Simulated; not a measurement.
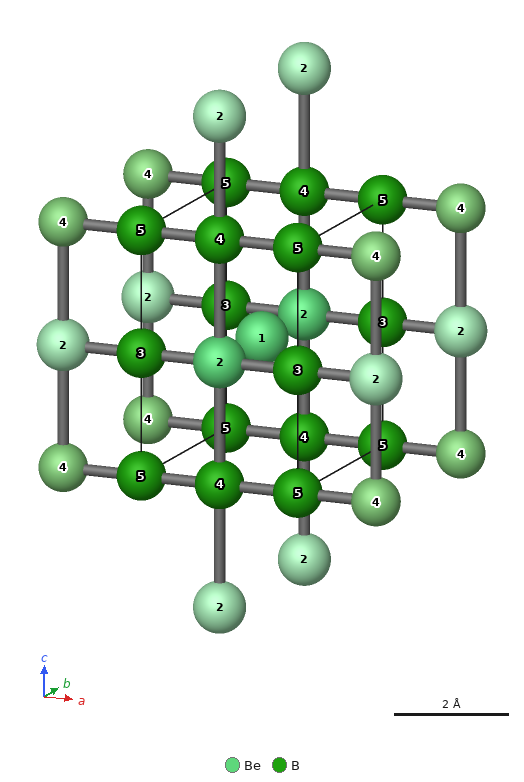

*The structure as given in the input (ball-and-stick view of the cell of the calculation, seen slightly off an axis; neighbours outside the cell are drawn fainter; atoms are numbered from 1 in the order of the input). An atom can appear more than once, as a periodic image.*

## Geometry relaxation, with input and output: Be2B3 (part 1 of 2)

Be2B3 (5 atoms in the cell), computed with DFT PBE, scalar-relativistic, plane waves, PAW, no spin polarisation.

The structure was made by a generator, so it may or may not be a known phase. Figures and captions count atoms from 1; the log counts them from 0 in places.

**Input file**
```yaml
crystal:
  lattice:
    - [3.01887726, 0.0, 0.0]
    - [0.0, 3.71378849, 0.0]
    - [0.0, 0.0, 4.47705186]
  atoms:
    - { symbol: Be, position: [0.5, 0.5, 0.5] }
    - { symbol: Be, position: [0.5, 0.0, 0.5] }
    - { symbol: B, position: [0.0, 0.0, 0.5] }
    - { symbol: B, position: [0.5, 0.0, 0.0] }
    - { symbol: B, position: [0.0, 0.0, 0.0] }
basis:
  ecutwfc: 420
kpoints:
  mp_grid: { grid: [6, 6, 4] }
hamiltonian:
  xc: pbe
scf:
  occupations: { method: gaussian, width: 0.1 }
  lower_state_search: "off"
output:
  forces: true
  stress: true
  eigenvalues: true
relax:
  adjacent_minimum: "off"
  f_tol: 0.04
  max_steps: 70
  cell: { stress_tol: 0.4 }
```

Machine: 1 thread of Arm Neoverse N1, 16 GiB of memory available, shared host.

Launched with:
```bash
dft run input.yaml --threads 1 --pin off --max-ram 2560MiB --backend cpu --events-out ev --progress --plain --runs-dir out
```

**Log**
```
Engine: dft, aarch64-unknown-linux-gnu
Pseudopotentials: kind: paw
Pseudopotential: Be, paw, valence charge 2, recommended cutoff 420 eV (normal), Be.paw
Pseudopotential: B, paw, valence charge 3, recommended cutoff 420 eV (normal), B.paw
Functional definition: PBE
  parameter kappa = 0.804
  parameter beta = 0.06672455060314922
  exchange = pbe_x(kappa = kappa, mu = beta*pi^2/3)
  correlation = pbe_c(beta = beta)
Crystal: 5 atoms, lattice volume = 50.194 Å³
Basis set: ecut = 420 eV, 953 PW (Γ), exchange–correlation on 48×50×60 points (8 copies of the dense FFT grid, shifted against one another)
Bands: 12, of which v1, the nominal top of the filled ones, is band 7 counted from 1 (6 counted from 0)
Symmetry: 8 space group operations
Space group: Pmmm (ITA 47), of the structure as read, at distance tolerance 3.7e-5 Å
k-points: 48 of 144
Non-local potential: Be, projectors of the file, l = 0: 2, l = 1: 2, l = 2: 1
Non-local potential: B, projectors of the file, l = 0: 2, l = 1: 2, l = 2: 1
PAW form: soft (Blöchl's): semilocal exchange-correlation on the pseudo side does not see the compensation charge
PAW one-centre angular grid: Be, 110 points (default); XC on 64 Gauss nodes
PAW one-centre angular grid: B, 110 points (default); XC on 64 Gauss nodes
Initial density: superposition of atomic densities (neutral atoms: chi_scale 0, normalization atom), corrected by the library's trained network
Initial wavefunctions: pseudopotential atomic-orbital guess
Functional: x = pbe(κ = 0.804, μ = 0.2195149727645171), c = pbe(β = 0.06672455060314922)
SCF iter   1: F=—  HF=-646.235744 eV  |F-HF|=—  |Δ(HF+E_count)|=         —  Δρ=7.04e-3  dr2=3.78e-2  ethr=1.77e-3  ⟨swp⟩=5.8  Hψ=4002  notcnv=0
preconditioner: auto → none  [metal: Δε(μ)=0.055 eV  Ē_g=9.187 eV  σ=0.100 eV  W_gap=0.30  n_scr=6 (ndim 8)  ℏωp=18.9 eV  f_vac=0.000  D(μ)=0.48/eV (n_scr^D=0)  sad-step TF]
SCF iter   2: F=—  HF=-646.230879 eV  |F-HF|=—  |Δ(HF+E_count)|=   4.87e-3  Δρ=4.45e-3  dr2=1.73e-2  ethr=2.91e-4  ⟨swp⟩=1.0  Hψ=960  notcnv=0
SCF iter   3: F=—  HF=-646.226825 eV  |F-HF|=—  |Δ(HF+E_count)|=   4.05e-3  Δρ=1.13e-3  dr2=1.50e-3  ethr=1.33e-4  ⟨swp⟩=2.5  Hψ=824  notcnv=0
SCF iter   4: F=—  HF=-646.226400 eV  |F-HF|=—  |Δ(HF+E_count)|=   4.26e-4  Δρ=2.84e-4  dr2=5.53e-5  ethr=1.15e-5  ⟨swp⟩=2.6  Hψ=787  notcnv=0
SCF iter   5: F=—  HF=-646.226482 eV  |F-HF|=—  |Δ(HF+E_count)|=   8.26e-5  Δρ=7.94e-5  dr2=7.32e-6  ethr=4.25e-7  ⟨swp⟩=2.3  Hψ=786  notcnv=0
SCF iter   6: F=—  HF=-646.226480 eV  |F-HF|=—  |Δ(HF+E_count)|=   1.90e-6  Δρ=2.04e-5  dr2=5.07e-7  ethr=5.63e-8  ⟨swp⟩=2.2  Hψ=741  notcnv=0
SCF iter   7: F=-646.226480 eV  HF=-646.226480 eV  |F-HF|=1.82e-9  |Δ(HF+E_count)|=   1.27e-7  Δρ=2.26e-6  dr2=4.14e-9  ethr=7.69e-10  ⟨swp⟩=7.9  Hψ=2793  notcnv=0
SCF 1 converged in 7 iterations: F = -646.226480 eV  dr2 = 4.14e-9
  greatest PAW one-centre occupation: 0.727 electrons in one spin orbital (limit 2), on the Be atom at site 1 (counted from 0), in its partial waves of l = 1
relax step   1: F+E_penalty+E_count = -646.22648030 eV  Δ(F+E_penalty+E_count) = +0.000e0 eV  max|allowed force component| = 7.396e-31 eV/Å  Δτ_max = 0.0000 Å  P = +24.233 GPa  Ω = 50.194 Å³  (7 SCF iters, dr2 threshold 1.00e-7 eV, accepted)
Crystal: 5 atoms, lattice volume = 52.589 Å³
Basis set: ecut = 420 eV, 1029 PW (Γ), exchange–correlation on 48×50×60 points (8 copies of the dense FFT grid, shifted against one another)
Initial density: handed on by an earlier stage of this run
Initial wavefunctions: those handed on with the density
iter 1 solved again at ethr=1.54e-3 eV; its pass at ethr=3.10e-3 eV (dr2=2.00e-1 eV) is discarded
SCF iter   1: F=—  HF=-647.014342 eV  |F-HF|=—  |Δ(HF+E_count)|=         —  Δρ=1.68e-2  dr2=1.99e-1  ethr=1.54e-3  ⟨swp⟩=1.0  Hψ=4418  notcnv=0
preconditioner: auto → none  [metal: Δε(μ)=0.045 eV  Ē_g=8.733 eV  σ=0.100 eV  W_gap=0.24  n_scr=6 (ndim 8)  ℏωp=18.5 eV  f_vac=0.000  D(μ)=0.76/eV (n_scr^D=2)]
SCF iter   2: F=—  HF=-646.950245 eV  |F-HF|=—  |Δ(HF+E_count)|=   6.41e-2  Δρ=5.75e-3  dr2=1.77e-2  ethr=1.53e-3  ⟨swp⟩=2.8  Hψ=1075  notcnv=0
SCF iter   3: F=—  HF=-646.943960 eV  |F-HF|=—  |Δ(HF+E_count)|=   6.29e-3  Δρ=6.94e-4  dr2=2.04e-4  ethr=1.36e-4  ⟨swp⟩=2.2  Hψ=1049  notcnv=0
SCF iter   4: F=—  HF=-646.943998 eV  |F-HF|=—  |Δ(HF+E_count)|=   3.80e-5  Δρ=1.19e-4  dr2=5.07e-6  ethr=1.57e-6  ⟨swp⟩=2.4  Hψ=881  notcnv=0
iter 5 did not close the SCF: its close was put off for the readings that it lacked (scf_convergence_deferred on its scf_iter line)
SCF iter   5: F=-646.944000 eV  HF=-646.944000 eV  |F-HF|=4.32e-8  |Δ(HF+E_count)|=   2.37e-6  Δρ=3.20e-5  dr2=4.60e-7  ethr=3.90e-8  ⟨swp⟩=2.3  Hψ=843  notcnv=0
SCF iter   6: F=-646.944000 eV  HF=-646.944000 eV  |F-HF|=4.67e-9  |Δ(HF+E_count)|=   1.83e-7  Δρ=3.93e-6  dr2=6.68e-9  ethr=3.54e-9  ⟨swp⟩=4.3  Hψ=2634  notcnv=0
SCF 2 converged in 6 iterations: F = -646.944000 eV  dr2 = 6.68e-9
  greatest PAW one-centre occupation: 0.633 electrons in one spin orbital (limit 2), on the Be atom at site 1 (counted from 0), in its partial waves of l = 1
relax step   2: F+E_penalty+E_count = -646.94400035 eV  Δ(F+E_penalty+E_count) = -7.175e-1 eV  max|allowed force component| = 4.142e-31 eV/Å  Δτ_max = 0.0000 Å  P = +10.053 GPa  Ω = 52.589 Å³  energy of the carried Pulay correction = -1.994e-3 eV  (6 SCF iters, dr2 threshold 5.00e-7 eV, accepted)
Crystal: 5 atoms, lattice volume = 55.204 Å³
Basis set: ecut = 420 eV, 1081 PW (Γ), exchange–correlation on 48×50×60 points (8 copies of the dense FFT grid, shifted against one another)
iter 1 solved again at ethr=5.46e-4 eV; its pass at ethr=3.10e-3 eV (dr2=7.09e-2 eV) is discarded
SCF iter   1: F=—  HF=-647.116081 eV  |F-HF|=—  |Δ(HF+E_count)|=         —  Δρ=9.27e-3  dr2=7.09e-2  ethr=5.46e-4  ⟨swp⟩=1.0  Hψ=4138  notcnv=0
preconditioner: auto → none  [metal: Δε(μ)=0.082 eV  Ē_g=8.472 eV  σ=0.100 eV  W_gap=0.44  n_scr=6 (ndim 8)  ℏωp=18.0 eV  f_vac=0.000  D(μ)=0.63/eV (n_scr^D=2)]
SCF iter   2: F=—  HF=-647.092214 eV  |F-HF|=—  |Δ(HF+E_count)|=   2.39e-2  Δρ=3.11e-3  dr2=6.59e-3  ethr=5.45e-4  ⟨swp⟩=2.6  Hψ=935  notcnv=0
SCF iter   3: F=—  HF=-647.089809 eV  |F-HF|=—  |Δ(HF+E_count)|=   2.41e-3  Δρ=3.63e-4  dr2=6.93e-5  ethr=5.07e-5  ⟨swp⟩=2.7  Hψ=902  notcnv=0
SCF iter   4: F=—  HF=-647.089893 eV  |F-HF|=—  |Δ(HF+E_count)|=   8.39e-5  Δρ=7.60e-5  dr2=3.85e-6  ethr=5.33e-7  ⟨swp⟩=2.6  Hψ=879  notcnv=0
iter 5 did not close the SCF: its close was put off for the readings that it lacked (scf_convergence_deferred on its scf_iter line)
SCF iter   5: F=-647.089893 eV  HF=-647.089893 eV  |F-HF|=9.25e-8  |Δ(HF+E_count)|=   8.16e-8  Δρ=2.07e-5  dr2=1.58e-7  ethr=2.96e-8  ⟨swp⟩=2.5  Hψ=851  notcnv=0
SCF iter   6: F=-647.089893 eV  HF=-647.089893 eV  |F-HF|=1.35e-10  |Δ(HF+E_count)|=   1.15e-7  Δρ=2.92e-6  dr2=5.79e-9  ethr=1.22e-9  ⟨swp⟩=2.6  Hψ=2260  notcnv=0
SCF 3 converged in 6 iterations: F = -647.089893 eV  dr2 = 5.79e-9
  greatest PAW one-centre occupation: 0.583 electrons in one spin orbital (limit 2), on the Be atom at site 1 (counted from 0), in its partial waves of l = 1
relax step   3: F+E_penalty+E_count = -647.08989283 eV  Δ(F+E_penalty+E_count) = -1.459e-1 eV  max|allowed force component| = 1.640e-29 eV/Å  Δτ_max = 0.0000 Å  P = +2.225 GPa  Ω = 55.204 Å³  energy of the carried Pulay correction = -4.089e-3 eV  (6 SCF iters, dr2 threshold 5.00e-7 eV, accepted)
Crystal: 5 atoms, lattice volume = 56.080 Å³
Basis set: ecut = 420 eV, 1109 PW (Γ), exchange–correlation on 48×50×60 points (8 copies of the dense FFT grid, shifted against one another)
iter 1 solved again at ethr=4.03e-5 eV; its pass at ethr=3.10e-3 eV (dr2=5.24e-3 eV) is discarded
SCF iter   1: F=—  HF=-647.099586 eV  |F-HF|=—  |Δ(HF+E_count)|=         —  Δρ=2.48e-3  dr2=5.32e-3  ethr=4.03e-5  ⟨swp⟩=1.0  Hψ=3671  notcnv=0
preconditioner: auto → none  [insulator: Δε(μ)=0.113 eV  Ē_g=8.418 eV  σ=0.100 eV  W_gap=0.57  n_scr=6 (ndim 8)  ℏωp=17.9 eV  f_vac=0.000  D(μ)=0.68/eV (n_scr^D=2)  ε∞_Penn≈5.5]
SCF iter   2: F=—  HF=-647.097771 eV  |F-HF|=—  |Δ(HF+E_count)|=   1.82e-3  Δρ=8.41e-4  dr2=5.02e-4  ethr=4.03e-5  ⟨swp⟩=2.2  Hψ=867  notcnv=0
SCF iter   3: F=—  HF=-647.097590 eV  |F-HF|=—  |Δ(HF+E_count)|=   1.81e-4  Δρ=1.06e-4  dr2=6.50e-6  ethr=3.86e-6  ⟨swp⟩=2.6  Hψ=895  notcnv=0
SCF iter   4: F=—  HF=-647.097695 eV  |F-HF|=—  |Δ(HF+E_count)|=   1.05e-4  Δρ=2.53e-5  dr2=4.13e-7  ethr=3.85e-9  ⟨swp⟩=3.9  Hψ=2865  notcnv=0
iter 5 did not close the SCF: its close was put off for the readings that it lacked (scf_convergence_deferred on its scf_iter line)
SCF iter   5: F=-647.097695 eV  HF=-647.097695 eV  |F-HF|=9.18e-9  |Δ(HF+E_count)|=  7.56e-10  Δρ=6.40e-6  dr2=1.43e-8  ethr=3.18e-9  ⟨swp⟩=2.4  Hψ=846  notcnv=0
SCF iter   6: F=-647.097695 eV  HF=-647.097695 eV  |F-HF|=5.02e-11  |Δ(HF+E_count)|=   1.05e-8  Δρ=6.73e-7  dr2=3.54e-10  ethr=1.10e-10  ⟨swp⟩=1.6  Hψ=1649  notcnv=0
SCF 4 converged in 6 iterations: F = -647.097695 eV  dr2 = 3.54e-10
  greatest PAW one-centre occupation: 0.571 electrons in one spin orbital (limit 2), on the Be atom at site 1 (counted from 0), in its partial waves of l = 1
relax step   4: F+E_penalty+E_count = -647.09769499 eV  Δ(F+E_penalty+E_count) = -7.802e-3 eV  max|allowed force component| = 5.374e-31 eV/Å  Δτ_max = 0.0000 Å  P = +0.225 GPa  Ω = 56.080 Å³  energy of the carried Pulay correction = -4.769e-3 eV  (6 SCF iters, dr2 threshold 5.00e-7 eV, accepted)
Crystal: 5 atoms, lattice volume = 56.178 Å³
iter 1 solved again at ethr=5.18e-7 eV; its pass at ethr=3.10e-3 eV (dr2=6.74e-5 eV) is discarded
SCF iter   1: F=—  HF=-647.097631 eV  |F-HF|=—  |Δ(HF+E_count)|=         —  Δρ=2.85e-4  dr2=6.91e-5  ethr=5.18e-7  ⟨swp⟩=1.0  Hψ=3554  notcnv=0
preconditioner: auto → none  [insulator: Δε(μ)=0.107 eV  Ē_g=8.419 eV  σ=0.100 eV  W_gap=0.54  n_scr=6 (ndim 8)  ℏωp=17.9 eV  f_vac=0.000  D(μ)=0.71/eV (n_scr^D=2)  ε∞_Penn≈5.5]
SCF iter   2: F=—  HF=-647.097715 eV  |F-HF|=—  |Δ(HF+E_count)|=   8.39e-5  Δρ=9.70e-5  dr2=6.68e-6  ethr=5.18e-7  ⟨swp⟩=2.2  Hψ=865  notcnv=0
iter 3 did not close the SCF: its close was put off for the readings that it lacked (scf_convergence_deferred on its scf_iter line)
SCF iter   3: F=-647.097712 eV  HF=-647.097712 eV  |F-HF|=2.32e-8  |Δ(HF+E_count)|=   2.43e-6  Δρ=1.13e-5  dr2=7.21e-8  ethr=5.14e-8  ⟨swp⟩=2.6  Hψ=895  notcnv=0
iter 4 did not close the SCF: its close was put off for the readings that it lacked (scf_convergence_deferred on its scf_iter line)
SCF iter   4: F=-647.097712 eV  HF=-647.097712 eV  |F-HF|=2.00e-9  |Δ(HF+E_count)|=   9.74e-9  Δρ=2.67e-6  dr2=5.03e-9  ethr=5.54e-10  ⟨swp⟩=2.4  Hψ=880  notcnv=0
iter 5 did not close the SCF: its close was put off for the readings that it lacked (scf_convergence_deferred on its scf_iter line)
SCF iter   5: F=-647.097712 eV  HF=-647.097712 eV  |F-HF|=1.01e-10  |Δ(HF+E_count)|=  2.11e-10  Δρ=6.61e-7  dr2=1.62e-10  ethr=3.87e-11  ⟨swp⟩=2.6  Hψ=862  notcnv=0
SCF iter   6: F=-647.097712 eV  HF=-647.097712 eV  |F-HF|=1.25e-12  |Δ(HF+E_count)|=  1.21e-10  Δρ=8.86e-8  dr2=5.74e-12  ethr=1.24e-12  ⟨swp⟩=1.0  Hψ=1600  notcnv=0
SCF 5 converged in 6 iterations: F = -647.097712 eV  dr2 = 5.74e-12
  greatest PAW one-centre occupation: 0.569 electrons in one spin orbital (limit 2), on the Be atom at site 1 (counted from 0), in its partial waves of l = 1
relax step   5: F+E_penalty+E_count = -647.09771215 eV  Δ(F+E_penalty+E_count) = -1.716e-5 eV  max|allowed force component| = 3.254e-31 eV/Å  Δτ_max = 0.0000 Å  P = +0.001 GPa  Ω = 56.178 Å³  energy of the carried Pulay correction = -4.845e-3 eV  (6 SCF iters, dr2 threshold 5.00e-7 eV, accepted)
Basis set: ecut = 420 eV, 1109 PW (Γ), exchange–correlation on 48×54×60 points (8 copies of the dense FFT grid, shifted against one another)
Initial wavefunctions: pseudopotential atomic-orbital guess (no wavefunctions were taken with the density)
iter 1 solved again at ethr=5.61e-6 eV; its pass at ethr=3.10e-3 eV (dr2=7.29e-4 eV) is discarded
SCF iter   1: F=—  HF=-647.108282 eV  |F-HF|=—  |Δ(HF+E_count)|=         —  Δρ=4.38e-4  dr2=1.17e-5  ethr=5.61e-6  ⟨swp⟩=2.1  Hψ=5084  notcnv=0
eigensolver tolerance schedule: the retry pair's looser diagonalisation over-reported the residual by 61.30 of it (diagonalisation noise at 0.13 of the residual, at the tolerance the schedule requests for it); recorded, not acted on — ethr = c·dr2/N_el stays at c = 1.0e-1
preconditioner: auto → none  [insulator: Δε(μ)=0.105 eV  Ē_g=8.421 eV  σ=0.100 eV  W_gap=0.54  n_scr=6 (ndim 8)  ℏωp=17.9 eV  f_vac=0.000  D(μ)=0.72/eV (n_scr^D=2)  ε∞_Penn≈5.5]
SCF iter   2: F=—  HF=-647.108446 eV  |F-HF|=—  |Δ(HF+E_count)|=   1.64e-4  Δρ=2.24e-4  dr2=2.99e-6  ethr=9.01e-8  ⟨swp⟩=2.3  Hψ=888  notcnv=0
SCF iter   3: F=—  HF=-647.108462 eV  |F-HF|=—  |Δ(HF+E_count)|=   1.60e-5  Δρ=6.80e-6  dr2=2.48e-8  ethr=2.30e-8  ⟨swp⟩=2.1  Hψ=883  notcnv=0
iter 4 did not close the SCF: its close was put off for the readings that it lacked (scf_convergence_deferred on its scf_iter line)
SCF iter   4: F=-647.108462 eV  HF=-647.108462 eV  |F-HF|=1.96e-10  |Δ(HF+E_count)|=   3.94e-9  Δρ=1.43e-6  dr2=9.17e-10  ethr=1.91e-10  ⟨swp⟩=2.5  Hψ=834  notcnv=0
iter 5 did not close the SCF: its close was put off for the readings that it lacked (scf_convergence_deferred on its scf_iter line)
SCF iter   5: F=-647.108462 eV  HF=-647.108462 eV  |F-HF|=2.64e-11  |Δ(HF+E_count)|=  1.58e-10  Δρ=3.33e-7  dr2=2.34e-11  ethr=7.05e-12  ⟨swp⟩=2.6  Hψ=885  notcnv=0
SCF iter   6: F=-647.108462 eV  HF=-647.108462 eV  |F-HF|=1.02e-12  |Δ(HF+E_count)|=  3.06e-11  Δρ=5.48e-8  dr2=7.12e-13  ethr=1.00e-12  ⟨swp⟩=2.4  Hψ=1980  notcnv=0
SCF 6 converged in 6 iterations: F = -647.108462 eV  dr2 = 7.12e-13
relax step   6: F+E_penalty+E_count = -647.10846166 eV  Δ(F+E_penalty+E_count) = -1.075e-2 eV  max|allowed force component| = 6.903e-31 eV/Å  Δτ_max = 0.0000 Å  P = +0.217 GPa  Ω = 56.178 Å³  stress off target by 4.33e-1 GPa  SCF on the basis re-selected at this cell (its energy is not comparable with the rows above)  (6 SCF iters)
basis re-selected at this cell: Δ(F+E_penalty+E_count) = -1.075e-2 eV, ΔP = +0.217 GPa vs the last step (what re-selecting the basis moved, of the pressure what is left beyond the Pulay correction that the steps carried, after the strain that the cell walked since its last selection, with what the two solves' SCF thresholds leave and, on support functions, any second-order correction that the steps lacked; it is no measure of the basis error at this ecutwfc). The dense FFT grid was sized anew with the basis: this SCF ran on 24×27×30 points, the steps before it on 24×25×30, so part of this shift can come from that change (see relax.cell in the input reference). This SCF's stress stands 4.33e-1 GPa from its target on what of the cell is left free (relax.cell.stress_tol is 4.00e-1 GPa) and its largest allowed force component is 6.90e-31 eV/Å (relax.f_tol is 4.00e-2 eV/Å): not within both, so this SCF does not close the relaxation
Crystal: 5 atoms, lattice volume = 56.295 Å³
iter 1 solved again at ethr=5.28e-7 eV; its pass at ethr=3.10e-3 eV (dr2=6.86e-5 eV) is discarded
```

The PBE cell relaxation behind this (5 atoms in its input) needed 31 s (wall time) on one thread of Arm Neoverse N1. The machine was shared, and the program was a development build.
